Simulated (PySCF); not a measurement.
Input file:

```
{"job": {"kind": "epr", "basis": "pcH-1"}, "charge": 0, "multiplicity": 2}
O     -0.246596     2.234745     0.548602
C     -0.771877     1.164649     0.433514
C     -2.136785     0.728760     0.416245
C     -2.302760    -0.546519     0.099435
C     -0.991718    -1.236631    -0.160411
C      0.042886    -0.182363     0.256786
O      1.043558    -0.074981    -0.729135
C      2.146161     0.645564    -0.391120
F      2.947227     0.679454    -1.459041
F      2.844991     0.020171     0.595301
H     -3.238635    -1.069310     0.017846
H     -0.894443    -2.172218     0.390444
H     -0.874377    -1.451151    -1.224289
H      0.483259    -0.409124     1.237245
H      1.944695     1.676943    -0.053336
```

Run with:

```sh
OMP_NUM_THREADS=1 python probes_run.py task.json out
```

Geometry: GFN2-xTB.

These are results of UKS B3LYP, pcH-1 on C F H O, non-relativistic, mean-field spin-orbit, GIAO in PySCF, not measurements.

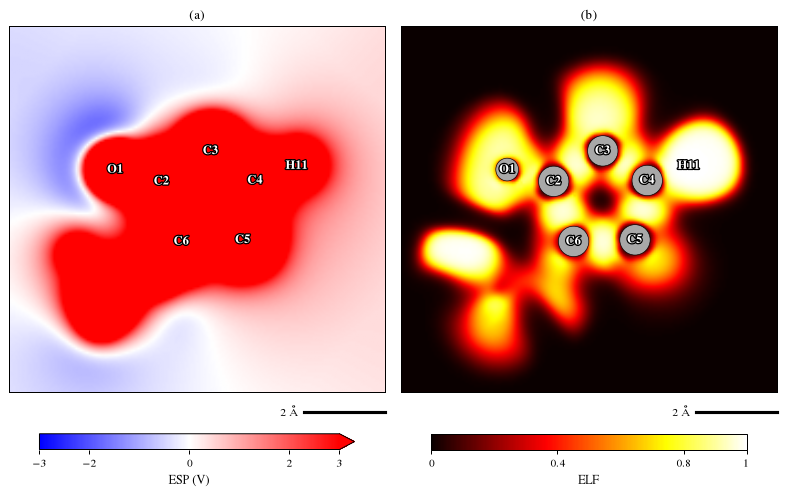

C₆H₅F₂O₂ (doublet). (a) molecular electrostatic potential; (b) ELF on the plane of atoms C5, C4 and H11. Grey discs cover the atomic cores in the ELF map.

Read the bonding off the picture.

Answer. The section cuts through O, C and H sites. C–O (1.20 Å): the ELF peaks at about 0.85 between the atoms: a short, multiple covalent bond. C–C (1.32 Å): the ELF peaks at about 0.95 between the atoms (a multiple bond). C–H (1.08 Å): the ELF climbs to about 1 towards the hydrogen, as it does in any bond to H; an ordinary covalent bond to hydrogen. C–C (1.43 Å): the ELF peaks at about 0.95 between the atoms (localised, covalent bonding). C–C (1.50 Å): the ELF peaks at about 0.95 between the atoms; a shared electron pair. The ELF also peaks beside O1 and C3, away from the bonds: non-bonding electrons, paired or unpaired. Outside the dense part of the molecule the potential is most negative (−1.7 V) near O1.

Run time: the PySCF run behind this (15 atoms in its input) needed 1.9 min of wall time on one thread of Arm Neoverse V1, with a peak memory of 0.98 GiB. The host was shared with other jobs, which can slow a run.
